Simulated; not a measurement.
# Σ5 (310) boundary in bcc Mo with P (substitutional): structure and resistance

How much does the Σ5 (310) boundary in bcc Mo with P (substitutional) reflect electrons?

Main program and level: unnamed code; plane-wave DFT, PBE, PAW files; relaxation of a bicrystal slab with its lowest layers held; PAW set soft_1, in the first sound run; inputs show where later runs differ.

## Step 1: Starting point

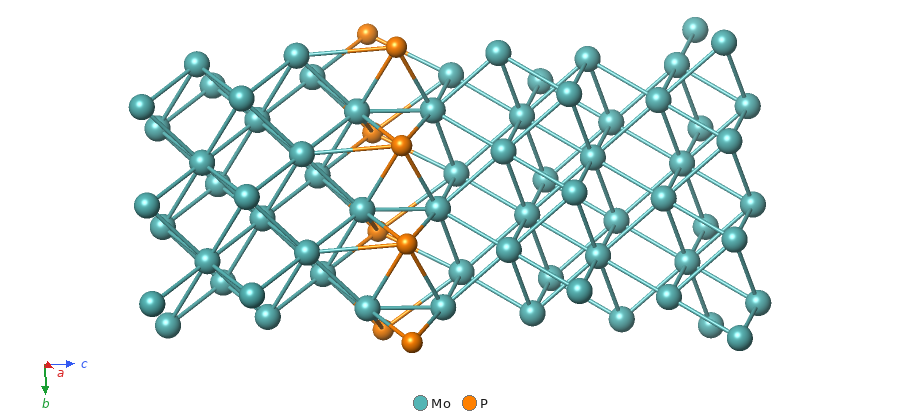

Start, viewed from the side, with the c axis across the page; molybdenum teal, phosphorus orange. 1×3×1 cells are drawn. Some periodic images of atoms are drawn too.

The cell holds 20 atoms: 19 Mo and 1 P. Its edges and angles: a = 5.219 Å, b = 3.147 Å, c = 30.308 Å, α = 90.0°, β = 90.0°, γ = 72.5°. It derives from Mo. built on the (3 1 0) plane; 1 overlapping atoms removed and the grains opened by 0.4 Å. Vacuum lies along c.

## Step 2: Relaxing the bicrystal

The boundary is built by mirroring the lower grain in the boundary plane and removing any atoms that overlap; then the P is put in at the boundary. A thin bicrystal slab is relaxed first, with the lowest layers held and the upper grain free to shift and open.

File input.yaml:

```yaml
crystal:
  lattice:
    - [5.2187091076, 0.0, 0.0]
    - [0.9488562014, 3.0005467684, 0.0]
    - [0.0, 0.0, 30.3082068143]
  atoms:
    - { symbol: Mo, position: [0.7999999999, 0.6000000001, 0.1649718187] }
    - { symbol: Mo, position: [0.1999999999, 0.9, 0.1978067794] }
    - { symbol: Mo, position: [0.5999999999, 0.2, 0.2306417401] }
    - { symbol: Mo, position: [1.0, 0.5, 0.2634767008] }
    - { symbol: Mo, position: [0.4, 0.8, 0.2963116615] }
    - { symbol: Mo, position: [0.8, 0.1, 0.3291466222] }
    - { symbol: Mo, position: [0.2, 0.4, 0.3619815829] }
    - { symbol: Mo, position: [0.6, 0.7, 0.3948165436] }
    - { symbol: P, position: [0.0, 0.0, 0.4276515043] }
    - { symbol: Mo, position: [0.6, 0.7, 0.4736842105] }
    - { symbol: Mo, position: [0.2, 0.4, 0.5065191712] }
    - { symbol: Mo, position: [0.8, 0.1, 0.5393541319] }
    - { symbol: Mo, position: [0.4, 0.8, 0.5721890926] }
    - { symbol: Mo, position: [1.0, 0.5, 0.6050240533] }
    - { symbol: Mo, position: [0.5999999999, 0.2, 0.637859014] }
    - { symbol: Mo, position: [0.1999999999, 0.9, 0.6706939747] }
    - { symbol: Mo, position: [0.7999999999, 0.6000000001, 0.7035289354] }
    - { symbol: Mo, position: [0.3999999999, 0.3000000001, 0.7363638961] }
    - { symbol: Mo, position: [0.9999999999, 1.0e-10, 0.7691988568] }
    - { symbol: Mo, position: [0.5999999999, 0.7000000001, 0.8020338175] }
kpoints:
  mp_grid: { grid: [8, 8, 1] }
hamiltonian:
  xc: pbe
  pseudopotentials: { kind: paw, paw: { folder: soft_1 } }
scf:
  occupations: { method: fermi_dirac, width: 0.1 }
relax:
  f_tol: 0.03
  max_steps: 80
  constraints: [{ sites: [0, 1, 2, 3] }]
```

On the command line:

```
> dft run input.yaml --threads 4 --pin off --max-ram 15360MiB --backend cpu --events-out ev --progress --plain --runs-dir out
```

Numbers of over 12 decimals in the logs are rounded to 6 here.

What it wrote:

```text
Engine: dft, x86_64-unknown-linux-gnu
Pseudopotentials: kind: paw
Pseudopotential: Mo, paw, valence charge 14, recommended cutoff 420 eV (normal), soft_1/Mo.paw
Pseudopotential: P, paw, valence charge 5, recommended cutoff 420 eV (normal), soft_1/P.paw
Functional definition: PBE
  parameter kappa = 0.804
  parameter beta = 0.066725
  exchange = pbe_x(kappa = kappa, mu = beta*pi^2/3)
  correlation = pbe_c(beta = beta)
Crystal: 20 atoms, lattice volume = 474.596 Å³
Basis set: ecut = 420 eV, 9333 PW (Γ), exchange–correlation on 72×48×432 points (8 copies of the dense FFT grid, shifted against one another)
Bands: 163, of which v1, the nominal top of the filled ones, is band 136 counted from 1 (135 counted from 0)
Symmetry: 2 space group operations
Space group: Cm (ITA 8), of the structure as read, at distance tolerance 7.8e-5 Å
k-points: 21 of 64 (time reversal used)
Non-local potential: Mo, projectors of the file, l = 0: 3, l = 1: 2, l = 2: 2, l = 3: 1
Non-local potential: P, projectors of the file, l = 0: 2, l = 1: 2, l = 2: 1
PAW form: soft (Blöchl's): semilocal exchange-correlation on the pseudo side does not see the compensation charge
PAW one-centre angular grid: Mo, 590 points (default); XC on 64 Gauss nodes
PAW one-centre angular grid: P, 110 points (default); XC on 64 Gauss nodes
Initial density: superposition of atomic densities (neutral atoms: chi_scale 0, normalization atom)
Initial wavefunctions: pseudopotential atomic-orbital guess
Functional: x = pbe(κ = 0.804, μ = 0.219515), c = pbe(β = 0.066725)
SCF iter   1: F=—  HF=-94927.517886 eV  |F-HF|=—  |Δ(HF+E_count)|=         —  Δρ=8.61e-2  dr2=1.92e2  ethr=3.10e-3  ⟨swp⟩=8.3  Hψ=15172  notcnv=0
preconditioner: auto → LDOS  [metal: Δε(μ)=0.014 eV  Ē_g=4.552 eV  σ=0.100 eV  W_gap=0.03  n_scr=116 (ndim 8)  ℏωp=18.6 eV  f_vac=0.275  D(μ)=15.44/eV (n_scr^D=104)  β→1.0]
SCF iter   2: F=—  HF=-94921.587224 eV  |F-HF|=—  |Δ(HF+E_count)|=    5.93e0  Δρ=7.35e-2  dr2=2.63e2  ethr=3.10e-3  ⟨swp⟩=4.2  Hψ=9404  notcnv=0
SCF iter   3: F=—  HF=-94912.667141 eV  |F-HF|=—  |Δ(HF+E_count)|=    8.92e0  Δρ=1.31e-2  dr2=3.97e0  ethr=3.10e-3  ⟨swp⟩=4.0  Hψ=8454  notcnv=0
SCF iter   4: F=—  HF=-94912.473854 eV  |F-HF|=—  |Δ(HF+E_count)|=   1.93e-1  Δρ=4.42e-3  dr2=1.32e-1  ethr=1.47e-3  ⟨swp⟩=2.7  Hψ=4993  notcnv=0
SCF iter   5: F=—  HF=-94912.444377 eV  |F-HF|=—  |Δ(HF+E_count)|=   2.95e-2  Δρ=1.52e-3  dr2=6.02e-2  ethr=4.86e-5  ⟨swp⟩=3.1  Hψ=7265  notcnv=0
SCF iter   6: F=—  HF=-94912.442980 eV  |F-HF|=—  |Δ(HF+E_count)|=   1.40e-3  Δρ=6.41e-4  dr2=1.24e-2  ethr=2.22e-5  ⟨swp⟩=2.3  Hψ=4556  notcnv=0
SCF iter   7: F=—  HF=-94912.443934 eV  |F-HF|=—  |Δ(HF+E_count)|=   9.54e-4  Δρ=1.66e-4  dr2=5.81e-4  ethr=4.57e-6  ⟨swp⟩=1.6  Hψ=3581  notcnv=0
SCF iter   8: F=—  HF=-94912.443984 eV  |F-HF|=—  |Δ(HF+E_count)|=   5.07e-5  Δρ=8.48e-5  dr2=3.20e-4  ethr=2.14e-7  ⟨swp⟩=2.6  Hψ=5471  notcnv=0
SCF iter   9: F=-94912.443979 eV  HF=-94912.443984 eV  |F-HF|=5.16e-6  |Δ(HF+E_count)|=   3.41e-7  Δρ=2.88e-5  dr2=1.12e-5  ethr=8.30e-9  ⟨swp⟩=4.1  Hψ=13723  notcnv=0
SCF 1 converged in 9 iterations: F = -94912.443979 eV  dr2 = 1.12e-5
  greatest PAW one-centre occupation: 0.999 electrons in one spin orbital (limit 2), on the Mo atom at site 17 (counted from 0), in its partial waves of l = 0
relax step   1: F+E_penalty+E_count = -94912.44397885 eV  Δ(F+E_penalty+E_count) = +0.000e0 eV  max|allowed force component| = 1.794e0 eV/Å  Δτ_max = 0.0000 Å  (9 SCF iters, dr2 threshold 2.25e-5 eV, accepted)
Initial density: handed on by an earlier stage of this run
Initial wavefunctions: those handed on with the density
iter 1 solved again at ethr=5.49e-4 eV; its pass at ethr=3.10e-3 eV (dr2=1.49e0 eV) is discarded
SCF iter   1: F=—  HF=-94913.008273 eV  |F-HF|=—  |Δ(HF+E_count)|=         —  Δρ=1.16e-2  dr2=1.71e0  ethr=5.49e-4  ⟨swp⟩=1.6  Hψ=10936  notcnv=0
eigensolver tolerance schedule calibrated: the retry pair's looser diagonalisation under-reported the residual by θ = 0.13 (0.17/decade); ethr = c·dr2/N_el runs at the constant in force after the calibration composes with the one it found (an armed cap, an earlier calibration), c = 3.4e-2
preconditioner: auto → LDOS  [metal: Δε(μ)=0.006 eV  Ē_g=4.057 eV  σ=0.100 eV  W_gap=0.01  n_scr=116 (ndim 8)  ℏωp=18.6 eV  f_vac=0.281  D(μ)=17.36/eV (n_scr^D=136)  β→1.0]
SCF iter   2: F=—  HF=-94912.946046 eV  |F-HF|=—  |Δ(HF+E_count)|=   6.22e-2  Δρ=5.34e-3  dr2=3.33e-1  ethr=2.17e-4  ⟨swp⟩=5.0  Hψ=7991  notcnv=0
SCF iter   3: F=—  HF=-94912.905186 eV  |F-HF|=—  |Δ(HF+E_count)|=   4.09e-2  Δρ=1.75e-3  dr2=3.73e-2  ethr=4.24e-5  ⟨swp⟩=2.6  Hψ=7224  notcnv=0
SCF iter   4: F=—  HF=-94912.899131 eV  |F-HF|=—  |Δ(HF+E_count)|=   6.06e-3  Δρ=3.64e-4  dr2=1.31e-3  ethr=4.74e-6  ⟨swp⟩=3.0  Hψ=6532  notcnv=0
SCF iter   5: F=—  HF=-94912.899128 eV  |F-HF|=—  |Δ(HF+E_count)|=   2.91e-6  Δρ=1.14e-4  dr2=1.35e-4  ethr=1.67e-7  ⟨swp⟩=2.9  Hψ=7064  notcnv=0
SCF iter   6: F=-94912.899170 eV  HF=-94912.899173 eV  |F-HF|=3.77e-6  |Δ(HF+E_count)|=   4.53e-5  Δρ=4.68e-5  dr2=2.17e-5  ethr=1.27e-8  ⟨swp⟩=2.9  Hψ=13606  notcnv=0
SCF 2 converged in 6 iterations: F = -94912.899170 eV  dr2 = 2.17e-5
relax step   2: F+E_penalty+E_count = -94912.89916952 eV  Δ(F+E_penalty+E_count) = -4.552e-1 eV  max|allowed force component| = 6.988e-1 eV/Å  Δτ_max = 0.1948 Å  (6 SCF iters, dr2 threshold 1.00e-4 eV, accepted)
SCF iter   1: F=—  HF=-94913.292375 eV  |F-HF|=—  |Δ(HF+E_count)|=         —  Δρ=1.75e-2  dr2=1.26e1  ethr=3.10e-3  ⟨swp⟩=5.7  Hψ=8220  notcnv=0
preconditioner: auto → LDOS  [metal: Δε(μ)=0.001 eV  Ē_g=4.090 eV  σ=0.100 eV  W_gap=0.00  n_scr=116 (ndim 8)  ℏωp=18.6 eV  f_vac=0.286  D(μ)=17.25/eV (n_scr^D=136)  β→1.0]
SCF iter   2: F=—  HF=-94913.084215 eV  |F-HF|=—  |Δ(HF+E_count)|=   2.08e-1  Δρ=5.37e-3  dr2=1.99e-1  ethr=3.10e-3  ⟨swp⟩=2.0  Hψ=4299  notcnv=0
SCF iter   3: F=—  HF=-94913.054229 eV  |F-HF|=—  |Δ(HF+E_count)|=   3.00e-2  Δρ=3.49e-3  dr2=1.12e-1  ethr=7.33e-5  ⟨swp⟩=3.2  Hψ=7521  notcnv=0
SCF iter   4: F=—  HF=-94913.030241 eV  |F-HF|=—  |Δ(HF+E_count)|=   2.40e-2  Δρ=4.77e-4  dr2=2.73e-3  ethr=4.14e-5  ⟨swp⟩=2.0  Hψ=6348  notcnv=0
SCF iter   5: F=—  HF=-94913.030471 eV  |F-HF|=—  |Δ(HF+E_count)|=   2.30e-4  Δρ=1.71e-4  dr2=3.30e-4  ethr=1.01e-6  ⟨swp⟩=3.0  Hψ=6809  notcnv=0
SCF iter   6: F=-94913.030511 eV  HF=-94913.030518 eV  |F-HF|=6.39e-6  |Δ(HF+E_count)|=   4.64e-5  Δρ=5.28e-5  dr2=2.41e-5  ethr=1.13e-8  ⟨swp⟩=3.8  Hψ=13973  notcnv=0
SCF 3 converged in 6 iterations: F = -94913.030511 eV  dr2 = 2.41e-5
  greatest PAW one-centre occupation: 0.999 electrons in one spin orbital (limit 2), on the Mo atom at site 2 (counted from 0), in its partial waves of l = 0
relax step   3: F+E_penalty+E_count = -94913.03051145 eV  Δ(F+E_penalty+E_count) = -1.313e-1 eV  max|allowed force component| = 4.074e-1 eV/Å  Δτ_max = 0.1943 Å  (6 SCF iters, dr2 threshold 3.05e-5 eV, accepted)
[... from here on, the SCF cycles and remarks between the steps are left out ...]
relax step   4: F+E_penalty+E_count = -94913.14389518 eV  Δ(F+E_penalty+E_count) = -1.134e-1 eV  max|allowed force component| = 1.907e-1 eV/Å  Δτ_max = 0.2000 Å  (7 SCF iters, dr2 threshold 2.52e-5 eV, accepted)
relax step   5: F+E_penalty+E_count = -94913.15657118 eV  Δ(F+E_penalty+E_count) = -1.268e-2 eV  max|allowed force component| = 1.007e-1 eV/Å  Δτ_max = 0.0480 Å  (6 SCF iters, dr2 threshold 7.97e-6 eV, accepted)
relax step   6: F+E_penalty+E_count = -94913.16172052 eV  Δ(F+E_penalty+E_count) = -5.149e-3 eV  max|allowed force component| = 4.581e-2 eV/Å  Δτ_max = 0.0486 Å  (7 SCF iters, dr2 threshold 2.22e-6 eV, accepted)
relax step   7: F+E_penalty+E_count = -94913.16496850 eV  Δ(F+E_penalty+E_count) = -3.248e-3 eV  max|allowed force component| = 5.237e-2 eV/Å  Δτ_max = 0.0616 Å  (9 SCF iters, accepted)
relax step   8: F+E_penalty+E_count = -94913.17771917 eV  Δ(F+E_penalty+E_count) = -1.275e-2 eV  max|allowed force component| = 1.434e-1 eV/Å  Δτ_max = 0.1963 Å  (10 SCF iters, accepted)
relax step   9: F+E_penalty+E_count = -94913.22036600 eV  Δ(F+E_penalty+E_count) = -4.265e-2 eV  max|allowed force component| = 2.723e-1 eV/Å  Δτ_max = 0.1973 Å  (7 SCF iters, dr2 threshold 2.06e-5 eV, accepted)
relax step  10: F+E_penalty+E_count = -94913.32941490 eV  Δ(F+E_penalty+E_count) = -1.090e-1 eV  max|allowed force component| = 5.404e-1 eV/Å  Δτ_max = 0.1900 Å  (6 SCF iters, dr2 threshold 7.42e-5 eV, accepted)
relax step  11: F+E_penalty+E_count = -94913.54796936 eV  Δ(F+E_penalty+E_count) = -2.186e-1 eV  max|allowed force component| = 8.041e-1 eV/Å  Δτ_max = 0.1938 Å  (6 SCF iters, dr2 threshold 1.00e-4 eV, accepted)
relax step  12: F+E_penalty+E_count = -94913.75123420 eV  Δ(F+E_penalty+E_count) = -2.033e-1 eV  max|allowed force component| = 7.815e-1 eV/Å  Δτ_max = 0.1940 Å  (6 SCF iters, dr2 threshold 1.00e-4 eV, accepted)
relax step  13: F+E_penalty+E_count = -94913.82979529 eV  Δ(F+E_penalty+E_count) = -7.856e-2 eV  max|allowed force component| = 1.233e0 eV/Å  Δτ_max = 0.1957 Å  (6 SCF iters, dr2 threshold 1.00e-4 eV, accepted)
relax step  14: F+E_penalty+E_count = -94913.96816652 eV  Δ(F+E_penalty+E_count) = -1.384e-1 eV  max|allowed force component| = 2.806e-1 eV/Å  Δτ_max = 0.1941 Å  (6 SCF iters, dr2 threshold 1.00e-4 eV, accepted)
relax step  15: F+E_penalty+E_count = -94914.01004653 eV  Δ(F+E_penalty+E_count) = -4.188e-2 eV  max|allowed force component| = 2.413e-1 eV/Å  Δτ_max = 0.1736 Å  (7 SCF iters, dr2 threshold 4.92e-6 eV, accepted)
relax step  16: F+E_penalty+E_count = -94914.02210062 eV  Δ(F+E_penalty+E_count) = -1.205e-2 eV  max|allowed force component| = 8.549e-2 eV/Å  Δτ_max = 0.1420 Å  (7 SCF iters, dr2 threshold 3.64e-6 eV, accepted)
relax step  17: F+E_penalty+E_count = -94914.02313409 eV  Δ(F+E_penalty+E_count) = -1.033e-3 eV  max|allowed force component| = 4.391e-2 eV/Å  Δτ_max = 0.0154 Å  (5 SCF iters, dr2 threshold 9.17e-7 eV, accepted)
SCF iter   1: F=—  HF=-94914.023565 eV  |F-HF|=—  |Δ(HF+E_count)|=         —  Δρ=8.35e-4  dr2=9.88e-3  ethr=4.40e-5  ⟨swp⟩=2.0  Hψ=5557  notcnv=0
preconditioner: auto → LDOS  [metal: Δε(μ)=0.003 eV  Ē_g=4.131 eV  σ=0.100 eV  W_gap=0.01  n_scr=116 (ndim 8)  ℏωp=18.6 eV  f_vac=0.295  D(μ)=16.56/eV (n_scr^D=118)  β→1.0]
SCF iter   2: F=—  HF=-94914.023105 eV  |F-HF|=—  |Δ(HF+E_count)|=   4.60e-4  Δρ=2.91e-4  dr2=6.89e-4  ethr=3.64e-6  ⟨swp⟩=1.3  Hψ=4069  notcnv=0
SCF iter   3: F=—  HF=-94914.022990 eV  |F-HF|=—  |Δ(HF+E_count)|=   1.15e-4  Δρ=1.15e-4  dr2=1.18e-4  ethr=2.54e-7  ⟨swp⟩=2.2  Hψ=6080  notcnv=0
SCF iter   4: F=—  HF=-94914.022969 eV  |F-HF|=—  |Δ(HF+E_count)|=   2.12e-5  Δρ=1.97e-5  dr2=3.37e-6  ethr=4.34e-8  ⟨swp⟩=3.1  Hψ=6804  notcnv=0
SCF iter   5: F=—  HF=-94914.023740 eV  |F-HF|=—  |Δ(HF+E_count)|=   7.71e-4  Δρ=5.91e-6  dr2=2.50e-7  ethr=1.24e-9  ⟨swp⟩=2.6  Hψ=6735  notcnv=0
SCF iter   6: F=-94914.023740 eV  HF=-94914.023740 eV  |F-HF|=2.07e-8  |Δ(HF+E_count)|=   4.82e-8  Δρ=2.21e-6  dr2=3.59e-8  ethr=3.69e-11  ⟨swp⟩=5.0  Hψ=11812  notcnv=0
SCF 18 converged in 6 iterations: F = -94914.023740 eV  dr2 = 3.59e-8
relax step  18: F+E_penalty+E_count = -94914.02373957 eV  Δ(F+E_penalty+E_count) = -6.055e-4 eV  max|allowed force component| = 2.721e-2 eV/Å  Δτ_max = 0.0094 Å  (6 SCF iters, accepted)
SCF converged after 6 iterations
Free energy (F): -94914.023740 eV
Harris-Foulkes:  -94914.023740 eV  (|F-HF|=2.07e-8)
Internal energy: -94913.476339 eV  (E = F + TS)
E sigma→0 (E₀):  -94913.750039 eV
Entropy (-TS):   -0.547401 eV (-27.370 meV/atom)
Fermi energy:    12.212548 eV
--- Per-component energies (eV) ---
  E_band       = -3344.406259
  E_kinetic    = 8087.463293
  E_local      = -256258.781314  (includes V_loc(G=0)·N_el)
  E_nonlocal   = 2857.604207
  E_hartree    = 124622.121828
  E_xc         = -3415.521285
  E_vxc        = -4227.713264  (∫ρ·V_xc dr)
  E_paw        = -61585.647939  (= ΣΔE_a)
  E_vpaw       = -3047.201583  (= ΣTr[D̂ρ^β])
  E_aug_tail   = 0.000922  (compensation charges beyond the density's cutoff)
  E_ewald      = 90779.283950
  E_smearing   = -0.547401  (= −TS)
  E_closure    = -0.000000  (closes the sum)
  Σ components = -94914.023740   (vs F -94914.023740, Δ=0.00e0)
--- Forces (eV/Å), atoms counted from 1 ---
  atom   1  Mo     0.33661325    -0.10644645     1.77669366
  atom   2  Mo    -0.42445122     0.13422326    -0.36907994
  atom   3  Mo     0.02439300    -0.00771374    -0.94446474
  atom   4  Mo     0.06580275    -0.02080866    -0.46414629
  atom   5  Mo     0.00319256    -0.00100958     0.00735796
  atom   6  Mo    -0.00156592     0.00049519     0.00650594
  atom   7  Mo    -0.00048749     0.00015416    -0.01233988
  atom   8  Mo     0.00525117    -0.00166057    -0.00233001
  atom   9  P      0.00910123    -0.00287806     0.00483310
  atom  10  Mo    -0.02721466     0.00860603    -0.00036173
  atom  11  Mo     0.01098814    -0.00347475     0.00333634
  atom  12  Mo    -0.00348742     0.00110282    -0.00460151
  atom  13  Mo     0.00095418    -0.00030174    -0.00612041
  atom  14  Mo    -0.00165492     0.00052333     0.00141228
  atom  15  Mo     0.00048096    -0.00015209    -0.00334447
  atom  16  Mo     0.00047039    -0.00014875     0.00152121
  atom  17  Mo    -0.00031488     0.00009957     0.00533603
  atom  18  Mo     0.00070398    -0.00022262    -0.00089909
  atom  19  Mo     0.00045686    -0.00014447    -0.00040753
  atom  20  Mo     0.00082068    -0.00025952     0.00105913
  max |Σ_I F_I| component: 5.26e-5 eV/Å
--- Relaxed structure (18 steps of the walk, 18 accepted, 0 SCFs on fresh bases) ---
  F+E_penalty+E_count = -94914.02373957 eV   max|allowed force component| = 2.721e-2 eV/Å
  atoms:
    - { symbol: Mo, position: [0.7999999999, 0.600000, 0.1649718187] }
    - { symbol: Mo, position: [0.1999999999, 0.900000, 0.1978067794] }
    - { symbol: Mo, position: [0.5999999999, 0.200000, 0.2306417401] }
    - { symbol: Mo, position: [1.0, 0.5, 0.2634767008] }
    - { symbol: Mo, position: [0.399688, 0.800156, 0.296569] }
    - { symbol: Mo, position: [0.800637, 0.099681, 0.329076] }
    - { symbol: Mo, position: [0.189332, 0.405334, 0.362686] }
    - { symbol: Mo, position: [0.608474, 0.695763, 0.392680] }
    - { symbol: P, position: [0.218541, -0.109271, 0.435539] }
    - { symbol: Mo, position: [0.899315, 0.550342, 0.461197] }
    - { symbol: Mo, position: [0.477105, 0.261447, 0.489589] }
    - { symbol: Mo, position: [1.091760, -0.045880, 0.526830] }
    - { symbol: Mo, position: [0.688698, 0.655651, 0.557692] }
    - { symbol: Mo, position: [1.293090, 0.353455, 0.591382] }
    - { symbol: Mo, position: [0.893059, 0.053471, 0.623853] }
    - { symbol: Mo, position: [0.496012, 0.751994, 0.657300] }
    - { symbol: Mo, position: [1.095117, 0.452442, 0.689824] }
    - { symbol: Mo, position: [0.692032, 0.153984, 0.724332] }
    - { symbol: Mo, position: [1.283339, -0.141669, 0.756569] }
    - { symbol: Mo, position: [0.908791, 0.545604, 0.782681] }
```

Elapsed: 8.2 min, on 4 threads of Intel Xeon Platinum 8488C (Sapphire Rapids), shared host; peak memory 2.3 GiB; 32 min of CPU time.

The steps of the relaxation:

```csv
step,energy less that of the first step (eV),largest force component (eV/Å)
1,0.0000,1.7941
2,-0.4552,0.6988
3,-0.5865,0.4074
4,-0.6999,0.1907
5,-0.7126,0.1007
6,-0.7177,0.0458
7,-0.7210,0.0524
8,-0.7337,0.1434
9,-0.7764,0.2723
10,-0.8854,0.5404
11,-1.1040,0.8041
12,-1.3073,0.7815
13,-1.3858,1.2334
14,-1.5242,0.2806
15,-1.5661,0.2414
16,-1.5781,0.0855
17,-1.5792,0.0439
18,-1.5798,0.0272
```

The run keeps the 2 symmetry operations that it works with, so distortions that break them were not tested.

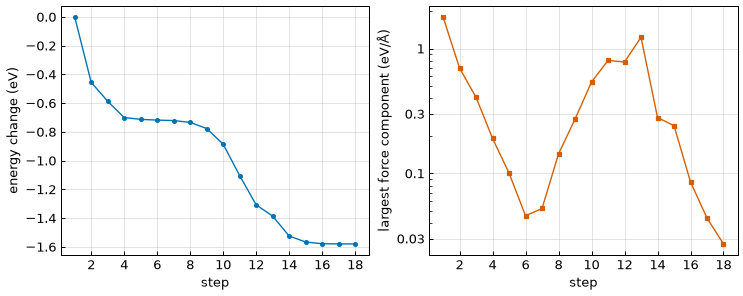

Energy and largest force along the relaxation.

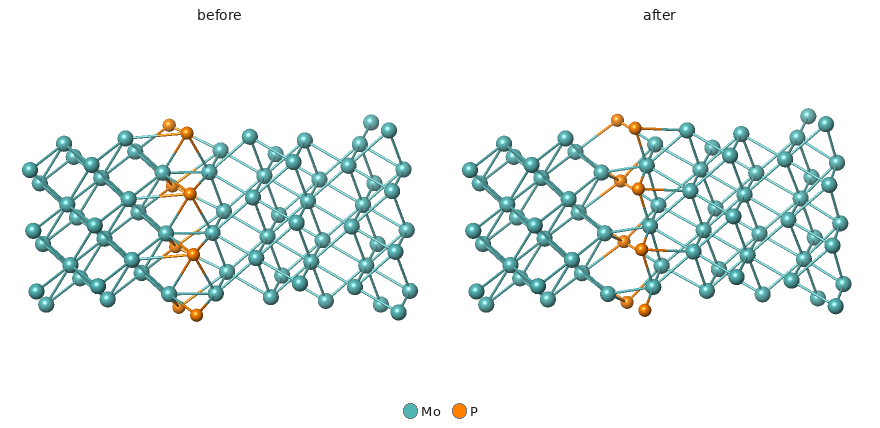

Before and after, at one scale.

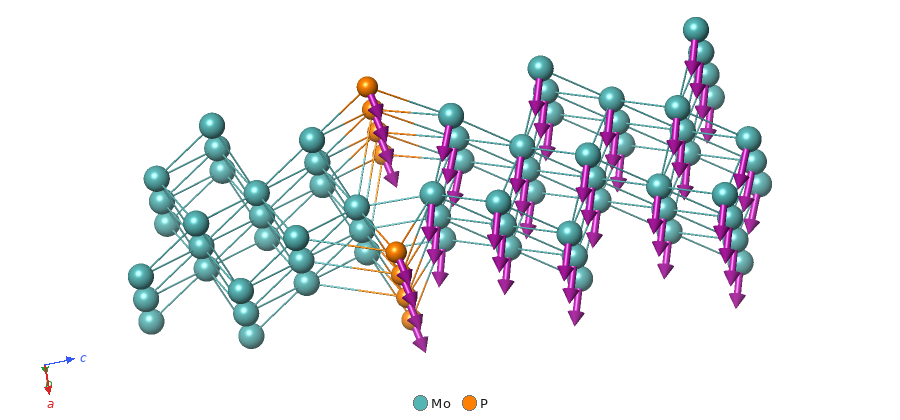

Displacements in the relaxation, scaled; the longest in the cell stands for 1.64 Å. 1×3×1 cells are drawn. Some periodic images of atoms are drawn too.

The atoms that moved most (Å):

```csv
atom,dx,dy,dz,length
Mo20,1.465,-0.463,-0.587,1.645
Mo10,1.420,-0.449,-0.378,1.537
Mo16,1.404,-0.444,-0.406,1.528
Mo17,1.400,-0.443,-0.415,1.526
Mo15,1.390,-0.440,-0.424,1.519
Mo14,1.391,-0.440,-0.413,1.516
Mo13,1.370,-0.433,-0.439,1.502
Mo12,1.384,-0.438,-0.380,1.501
```

Numbers from this step:

```yaml
free_energy: -94914.0237 eV
energy_at_zero_smearing: -94913.7500 eV
fermi_energy: 12.21 eV
```

The largest force component on a free atom ends at 0.027 eV/Å, under the tolerance of 0.03, after 18 steps.

[end of part 1 of 2]

[Logs are printed without paths, hosts, clocks, repeated set-up lines and the standing remarks that a program may print on its own settings, such as how far it seeks lower states.]

[Hosts, paths, dates, database ids (printed as entryN), source tags and the programs' standing remarks are cut or masked in the printed files.]
